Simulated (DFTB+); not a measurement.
Run report: C3H6P2, geometry relaxation (part 1 of 3)

C3H6P2, SMILES CP(C)C#P, computed with DFTB2, R-SCC (DFTB+ 25.1).

The geometry comes from this level: GFN2-xTB.

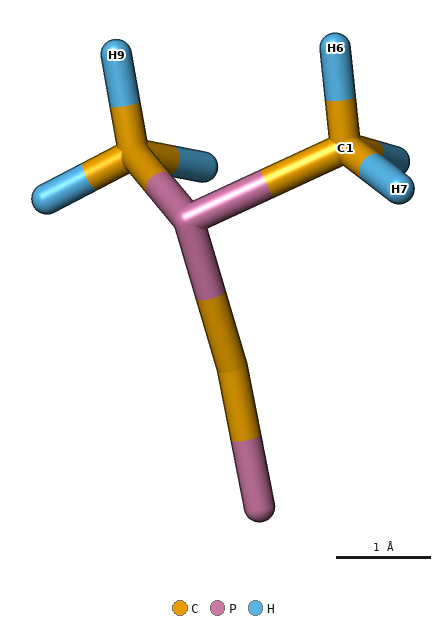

Figure 1. The structure as given in the input (stick view, seen at a tilt; atoms are numbered from 1 in the order of the input). Bond lengths as drawn: C–H 1.09 Å and C–P 1.56 to 1.86 Å.

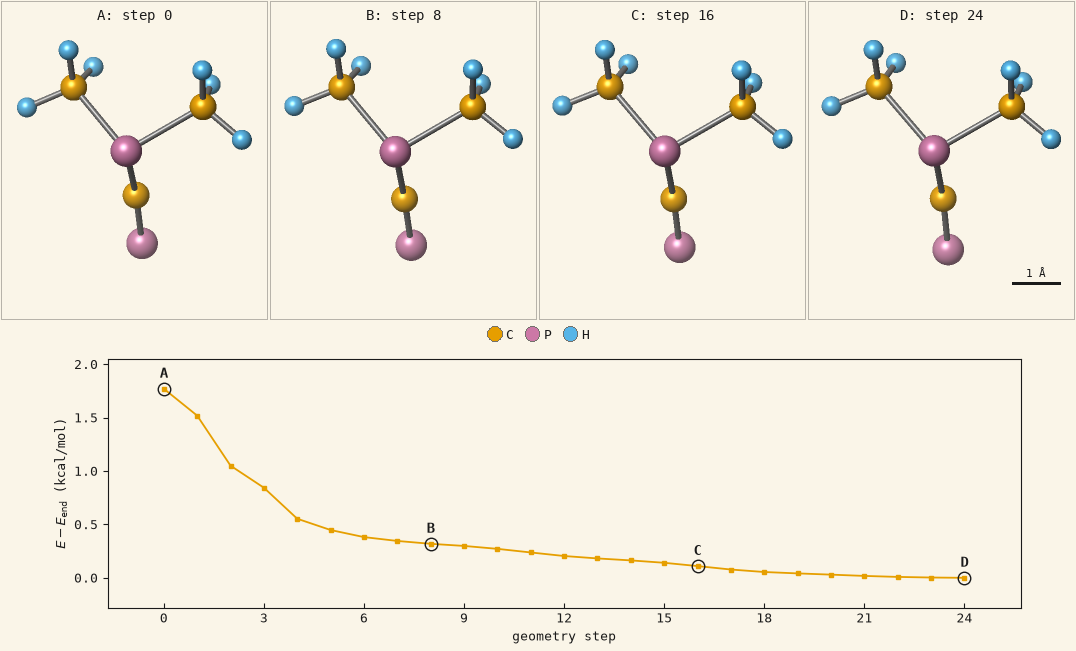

Figure 2. Frames of the relaxation (ball-and-stick view, seen at a tilt) above the curves, on which the letters mark them (steps are counted from 0).

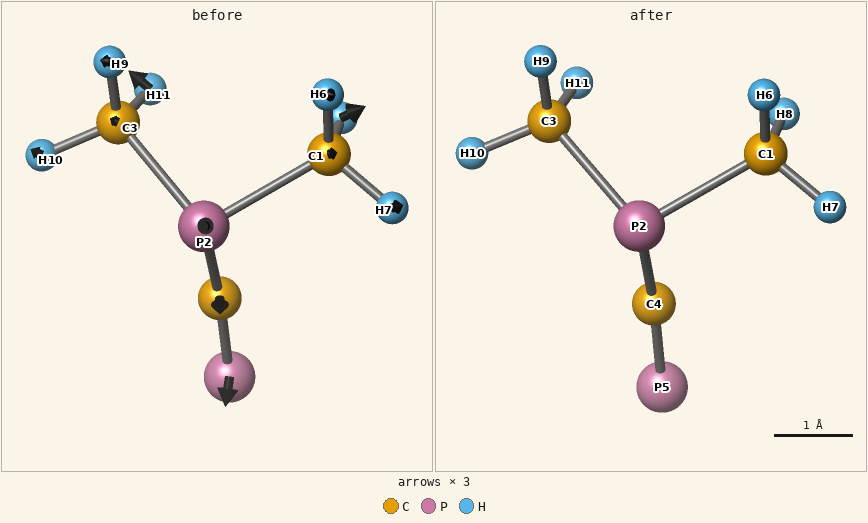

Figure 3. Before (left) and after (right) the relaxation, at one scale (ball-and-stick view, seen at a tilt). The black arrows give the displacements, magnified 3 times. Over 24 geometry steps the energy falls by 1.77 kcal/mol. The atom that moves furthest after the best rigid fit is P5 (0.13 Å). Largest moves by element: P 0.13 Å, H 0.12 Å, C 0.09 Å. Among the contacts that change: P2–C4 1.753 → 1.773 Å, C1–P2 1.858 → 1.875 Å, C1–H6 1.089 → 1.097 Å, C4–P5 1.562 → 1.567 Å. Among the angles that change: C1–P2–C4 98.3° → 102.1°, C1–P2–C3 98.4° → 100.8°. (Atoms are counted from 1 in the order of the input.)

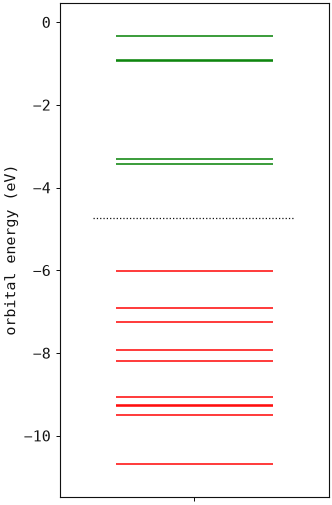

Figure 4. Orbital energies near the frontier; the dotted line parts filled from empty levels, and levels within 0.02 eV of each other stand side by side. Highest filled −6.02 eV, lowest empty −3.44 eV, 2.58 eV apart.

The input and output of the run follow.

The input (dftb_in.hsd):
```
# DFTB2 geometry optimisation
Geometry = xyzFormat {
  <<< "geo.xyz"
}

Driver = GeometryOptimisation {
  Optimiser = Rational {}
  MaxSteps = 100
  Convergence {
    GradElem = 0.001
  }
  AppendGeometries = Yes
}

Hamiltonian = DFTB {
  SCC = Yes
  SlaterKosterFiles = Type2FileNames {
    Prefix = "slakos/"
    Separator = ""
    Suffix = ".spl"
    LowerCaseTypeName = Yes
  }
  MaxAngularMomentum {
    C = "p"
    P = "d"
    H = "s"
  }
}

Analysis {
  PrintForces = Yes
}

Options {
  WriteResultsTag = Yes
}

InputVersion = 25.1
```

File geo.xyz:
```
11

C     -1.329110    -0.159270     0.694960
P      0.241770     0.814780     0.507890
C      1.385170    -0.590060     0.095870
C     -0.023470     1.409950    -1.119760
P     -0.208810     2.150750    -2.482470
H     -1.269860    -0.747690     1.609720
H     -2.166500     0.531000     0.777260
H     -1.485630    -0.820230    -0.156590
H      1.536210    -1.192170     0.990840
H      2.345490    -0.185630    -0.218730
H      0.974730    -1.211440    -0.699010
```

Run as:
```bash
dftb+ > dftb.out
```

Log:
```
|  DFTB+ development version (commit: a23bfb2)

Reading input file 'dftb_in.hsd'
Parser version: 14

--------------------------------------------------------------------------------
Reading SK-files:
./slakos/cc.spl
./slakos/cp.spl
./slakos/ch.spl
./slakos/pp.spl
./slakos/ph.spl
./slakos/hh.spl
Done.

Processed input in HSD format written to 'dftb_pin.hsd'

Starting initialization...
--------------------------------------------------------------------------------
OpenMP threads:              1
Chosen random seed:          1652773639
Current stacksize:           unlimited
Mode:                        Geometry optimisation relaxation
Self consistent charges:     Yes
SCC-tolerance:                 0.100000E-04
Max. scc iterations:                    100
Shell resolved Hubbard:      No
Spin polarisation:           No
Nr. of up electrons:            14.000000
Nr. of down electrons:          14.000000
Periodic boundaries:         No
Electronic solver:           Relatively robust
Mixer:                       Broyden mixer
Mixing parameter:                  0.200000
Nr. of chrg. vec. in memory:            100
Max. SCC-cycles:                        100
Max. nr. of geometry steps:             100
Electronic temperature:              0.100000E-07 H      0.272114E-06 eV
Initial charges:             Set automatically (system chrg:   0.000E+00)
Included shells:             C:  s, p
                             P:  s, p, d
                             H:  s
Extra options:
                             Mulliken analysis
                             Force calculation
Force type                   original

--------------------------------------------------------------------------------

***  Geometry step: 0

 iSCC Total electronic   Diff electronic      SCC error
    1   -0.11183213E+02    0.00000000E+00    0.31576915E+00
    2   -0.11188026E+02   -0.11183213E+02    0.22785386E+00
    3   -0.11189107E+02   -0.48138144E-02    0.10406128E+00
    4   -0.11189315E+02   -0.10801852E-02    0.16934392E-01
    5   -0.11189335E+02   -0.20872795E-03    0.74535035E-03
    6   -0.11189335E+02   -0.19886886E-04    0.20227398E-03
    7   -0.11189335E+02   -0.45918751E-07    0.30972674E-04
    8   -0.11189335E+02   -0.82333713E-08    0.66111388E-05

Total Energy:                      -10.9790931142 H         -298.7563 eV
Extrapolated to 0K:                -10.9790931142 H         -298.7563 eV
Total Mermin free energy:          -10.9790931142 H         -298.7563 eV
Force related energy:              -10.9790931142 H         -298.7563 eV

total energy  -1.0979093E+01 H       energy change -1.0979093E+01 H
gradient norm  2.1886439E-02 H/a0    max. gradient  9.8231620E-03 H/a0
step length    0.0000000E+00 a0      max. step      0.0000000E+00 a0

--------------------------------------------------------------------------------

***  Geometry step: 1

 iSCC Total electronic   Diff electronic      SCC error
    1   -0.11187112E+02    0.00000000E+00    0.23676196E-02
    2   -0.11187112E+02    0.22235197E-02    0.13207341E-02
    3   -0.11187112E+02   -0.35061452E-06    0.55595414E-03
    4   -0.11187112E+02   -0.15308059E-06    0.22281595E-03
    5   -0.11187112E+02   -0.13436130E-07    0.74783339E-05

Total Energy:                      -10.9794942922 H         -298.7672 eV
Extrapolated to 0K:                -10.9794942922 H         -298.7672 eV
Total Mermin free energy:          -10.9794942922 H         -298.7672 eV
Force related energy:              -10.9794942922 H         -298.7672 eV

total energy  -1.0979494E+01 H       energy change -4.0117793E-04 H
gradient norm  1.6577750E-02 H/a0    max. gradient  7.6116816E-03 H/a0
step length    2.1886439E-02 a0      max. step      9.8231620E-03 a0

--------------------------------------------------------------------------------

***  Geometry step: 2

 iSCC Total electronic   Diff electronic      SCC error
    1   -0.11175429E+02    0.00000000E+00    0.52428385E-02
    2   -0.11175430E+02    0.11683442E-01    0.37598079E-02
    3   -0.11175431E+02   -0.13231351E-05    0.10805811E-02
    4   -0.11175431E+02   -0.73111171E-06    0.43150406E-03
    5   -0.11175431E+02   -0.30946762E-07    0.14953256E-04
    6   -0.11175431E+02   -0.10455922E-07    0.86492221E-05

Total Energy:                      -10.9802409253 H         -298.7876 eV
Extrapolated to 0K:                -10.9802409253 H         -298.7876 eV
Total Mermin free energy:          -10.9802409253 H         -298.7876 eV
Force related energy:              -10.9802409253 H         -298.7876 eV

total energy  -1.0980241E+01 H       energy change -7.4663314E-04 H
gradient norm  1.6039283E-02 H/a0    max. gradient  5.4966173E-03 H/a0
step length    7.3300483E-02 a0      max. step      3.2578066E-02 a0

--------------------------------------------------------------------------------

***  Geometry step: 3

 iSCC Total electronic   Diff electronic      SCC error
    1   -0.11170817E+02    0.00000000E+00    0.27692665E-02
    2   -0.11170817E+02    0.46142570E-02    0.79644934E-03
    3   -0.11170817E+02   -0.54234150E-06    0.52534446E-03
    4   -0.11170817E+02   -0.30983511E-07    0.42219099E-04
    5   -0.11170817E+02   -0.64267862E-08    0.19494040E-05

Total Energy:                      -10.9805701325 H         -298.7965 eV
Extrapolated to 0K:                -10.9805701325 H         -298.7965 eV
Total Mermin free energy:          -10.9805701325 H         -298.7965 eV
Force related energy:              -10.9805701325 H         -298.7965 eV

total energy  -1.0980570E+01 H       energy change -3.2920716E-04 H
gradient norm  1.5465532E-02 H/a0    max. gradient  5.7344970E-03 H/a0
step length    4.4069949E-02 a0      max. step      2.2037650E-02 a0

--------------------------------------------------------------------------------

***  Geometry step: 4

 iSCC Total electronic   Diff electronic      SCC error
    1   -0.11166355E+02    0.00000000E+00    0.65659236E-02
    2   -0.11166359E+02    0.44625761E-02    0.19213377E-02
    3   -0.11166359E+02   -0.43016259E-05    0.98811435E-03
    4   -0.11166359E+02   -0.33870234E-06    0.81014582E-04
    5   -0.11166359E+02   -0.62712491E-07    0.63312939E-05

Total Energy:                      -10.9810328830 H         -298.8091 eV
Extrapolated to 0K:                -10.9810328830 H         -298.8091 eV
Total Mermin free energy:          -10.9810328830 H         -298.8091 eV
Force related energy:              -10.9810328830 H         -298.8091 eV

total energy  -1.0981033E+01 H       energy change -4.6275049E-04 H
gradient norm  1.1341461E-02 H/a0    max. gradient  5.9539953E-03 H/a0
step length    8.4541133E-02 a0      max. step      4.3868638E-02 a0

--------------------------------------------------------------------------------

***  Geometry step: 5

 iSCC Total electronic   Diff electronic      SCC error
    1   -0.11167666E+02    0.00000000E+00    0.34924107E-02
    2   -0.11167667E+02   -0.13062537E-02    0.14986959E-02
    3   -0.11167667E+02   -0.15893276E-05    0.83159828E-03
    4   -0.11167668E+02   -0.22250922E-06    0.13610996E-03
    5   -0.11167668E+02   -0.44317604E-07    0.20332090E-05

Total Energy:                      -10.9812009301 H         -298.8137 eV
Extrapolated to 0K:                -10.9812009301 H         -298.8137 eV
Total Mermin free energy:          -10.9812009301 H         -298.8137 eV
Force related energy:              -10.9812009301 H         -298.8137 eV

total energy  -1.0981201E+01 H       energy change -1.6804714E-04 H
gradient norm  8.1443504E-03 H/a0    max. gradient  4.2737572E-03 H/a0
step length    3.8362596E-02 a0      max. step      1.9150740E-02 a0

--------------------------------------------------------------------------------

***  Geometry step: 6

 iSCC Total electronic   Diff electronic      SCC error
    1   -0.11171104E+02    0.00000000E+00    0.27261172E-02
    2   -0.11171105E+02   -0.34363507E-02    0.12980436E-02
    3   -0.11171105E+02   -0.74865892E-06    0.63215198E-03
    4   -0.11171105E+02   -0.15815145E-06    0.12216483E-03
    5   -0.11171105E+02   -0.21729793E-07    0.24684158E-05

Total Energy:                      -10.9813066423 H         -298.8166 eV
Extrapolated to 0K:                -10.9813066423 H         -298.8166 eV
Total Mermin free energy:          -10.9813066423 H         -298.8166 eV
Force related energy:              -10.9813066423 H         -298.8166 eV

total energy  -1.0981307E+01 H       energy change -1.0571215E-04 H
gradient norm  6.3862134E-03 H/a0    max. gradient  2.8543422E-03 H/a0
step length    2.7870306E-02 a0      max. step      1.2980065E-02 a0

--------------------------------------------------------------------------------

***  Geometry step: 7

 iSCC Total electronic   Diff electronic      SCC error
    1   -0.11173785E+02    0.00000000E+00    0.96504060E-03
    2   -0.11173785E+02   -0.26804456E-02    0.63677893E-03
    3   -0.11173785E+02   -0.55177201E-07    0.52621753E-04
    4   -0.11173785E+02   -0.26762780E-07    0.28022967E-04
    5   -0.11173785E+02   -0.43409010E-09    0.10577393E-05

Total Energy:                      -10.9813640836 H         -298.8181 eV
Extrapolated to 0K:                -10.9813640836 H         -298.8181 eV
Total Mermin free energy:          -10.9813640836 H         -298.8181 eV
Force related energy:              -10.9813640836 H         -298.8181 eV

total energy  -1.0981364E+01 H       energy change -5.7441380E-05 H
gradient norm  5.2674444E-03 H/a0    max. gradient  1.8807356E-03 H/a0
step length    1.8015187E-02 a0      max. step      9.1238127E-03 a0

--------------------------------------------------------------------------------

***  Geometry step: 8

 iSCC Total electronic   Diff electronic      SCC error
    1   -0.11175423E+02    0.00000000E+00    0.77834222E-03
    2   -0.11175423E+02   -0.16372122E-02    0.28986579E-03
    3   -0.11175423E+02   -0.68239867E-07    0.18860369E-03
    4   -0.11175423E+02   -0.54916072E-08    0.15661127E-04
    5   -0.11175423E+02   -0.18904647E-08    0.10660476E-05

Total Energy:                      -10.9814067536 H         -298.8193 eV
Extrapolated to 0K:                -10.9814067536 H         -298.8193 eV
Total Mermin free energy:          -10.9814067536 H         -298.8193 eV
Force related energy:              -10.9814067536 H         -298.8193 eV

total energy  -1.0981407E+01 H       energy change -4.2669959E-05 H
gradient norm  4.3934116E-03 H/a0    max. gradient  1.6121329E-03 H/a0
step length    1.7242897E-02 a0      max. step      6.7472565E-03 a0
```

Run time: the DFTB+ run behind this (11 atoms in its input) took 0.36 s of wall time on one thread of Intel Xeon Platinum 8488C (Sapphire Rapids). The host was shared with other jobs, which can slow a run.
